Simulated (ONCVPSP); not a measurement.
## Pseudopotential generation, with input and output: Ra

- system: radium (Ra, Z = 88), core [Xe] 4f14 5d10, reference valence 6s2 6p6 7s1.5 (an ion of charge +0.5), valence charge 10.
- method: ONCV potential, LDA (Perdew-Wang 92), scalar-relativistic, made with ONCVPSP 4.0.1

**Input file**
```
# ATOM AND REFERENCE CONFIGURATION
# atsym  z   nc   nv     iexc    psfile
  Ra 88.00   13    3  -001012      upf
#
#   n    l    f
    1    0    2.00
    2    0    2.00
    2    1    6.00
    3    0    2.00
    3    1    6.00
    3    2   10.00
    4    0    2.00
    4    1    6.00
    4    2   10.00
    4    3   14.00
    5    0    2.00
    5    1    6.00
    5    2   10.00
    6    0    2.00
    6    1    6.00
    7    0    1.50
#
# PSEUDOPOTENTIAL AND OPTIMIZATION
# lmax
    2
#
#   l,   rc,      ep,       ncon, nbas, qcut
    0    2.20    0.00    4    9    7.10
    1    2.90    0.00    4    7    4.20
    2    3.15    0.17    4    8    3.60
#
# LOCAL POTENTIAL
# lloc, lpopt,  rc(5),   dvloc0
    4    4    2.05    4.00
#
# VANDERBILT-KLEINMAN-BYLANDER PROJECTORs
# l, nproj, debl
    0    2    0.70
    1    1    2.50
    2    2    3.30
#
# MODEL CORE CHARGE
# icmod, fcfact, rcfact
    2    0.60    1.15
#
# LOG DERIVATIVE ANALYSIS
# epsh1, epsh2, depsh
   -3.00    5.00    0.02
#
# OUTPUT GRID
# rlmax, drl
    6.00    0.01
#
# TEST CONFIGURATIONS
# ncnf
    4
# nvcnf
#   n    l    f
    3
    6    0    2.00
    6    1    6.00
    7    0    2.00
#
    3
    6    0    2.00
    6    1    6.00
    7    0    1.00
#
    3
    6    0    2.00
    6    1    6.00
    7    0    0.00
#
    4
    6    0    2.00
    6    1    6.00
    7    0    1.00
    6    2    1.00
#
```

Hardware: 1 CPU thread, shared host.

Launched with:
```bash
oncvpsp.x < Ra.dat > Ra.out
```

**Output (extracts)**
```
ONCVPSP  (Optimized Norm-Conservinng Vanderbilt PSeudopotential)
scalar-relativistic version 4.0.1

#   n    l    f        energy (Ha)
    1    0    2.00    -3.8281027E+03
    2    0    2.00    -7.0364516E+02
    2    1    6.00    -5.9284774E+02
    3    0    2.00    -1.7460473E+02
    3    1    6.00    -1.4349789E+02
    3    2   10.00    -1.1468056E+02
    4    0    2.00    -4.2881754E+01
    4    1    6.00    -3.2706585E+01
    4    2   10.00    -2.1859403E+01
    4    3   14.00    -1.0126799E+01
    5    0    2.00    -9.0153921E+00
    5    1    6.00    -5.9669590E+00
    5    2   10.00    -2.6465337E+00
    6    0    2.00    -1.3940203E+00
    6    1    6.00    -7.1358243E-01
    7    0    1.50    -2.0652691E-01

Reference configufation results
  iterations    23
  all-electron total energy (Ha)   -2.49614462D+04

Begin loop to  construct optimized pseudo wave functions
and semi-local pseudopoentials for all angular momenta

Calculating optimized projector #   1

 for l=   0

    Fraction of norm inside rc  0.844492
    Optimizing pswf for qcut=   7.10 a_B^-1,  ecut=  25.18 Ha
    Residual kinetic energy error=  5.00D-09 Ha
 ERROR pspot:  first pseudo wave function has node,          program will stop
 ERROR pspot: try changing psp parameters for this l
```

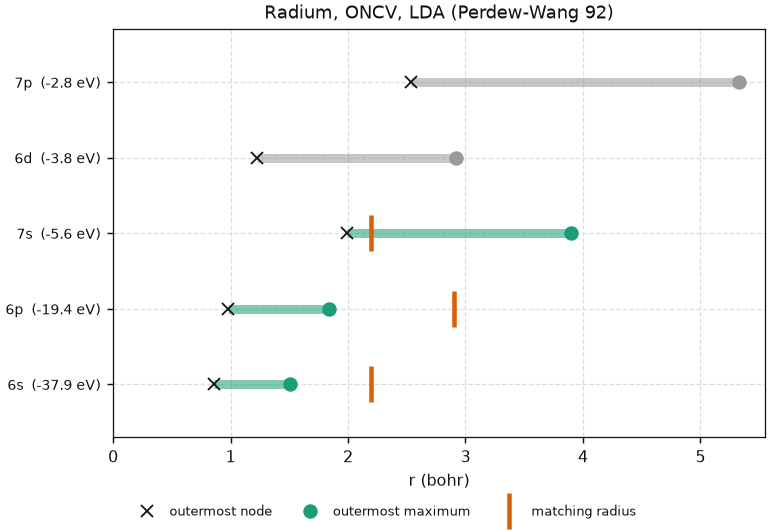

**Figure 1.** Outer shells of the all-electron reference atom: each bar runs from the outermost node (or the nucleus) to the outermost maximum of u(r); the tick is the radius chosen for the pseudo-wave. Shells without a tick have no pseudo-wave of their own. Levels, nodes and maxima are from ld1.x, scalar-relativistic.

- Radii against the shells: 6s: 2.20 bohr, outside the maximum; 6p: 2.90 bohr, outside the maximum; 7s: 2.20 bohr, between node and maximum.

**What the run reported**

- outcome: ended with an error

**Diagnosis**

The generator stopped with the message “ERROR pspot: first pseudo wave function has node, program will stop”. In words: the optimised pseudo-wave of the first projector has a node, so the radial equation cannot be inverted for a potential. It was at work on the s channel when it stopped.

Cost: the ONCVPSP run behind this lasted 0.27 s of wall time on one thread (processor not recorded).
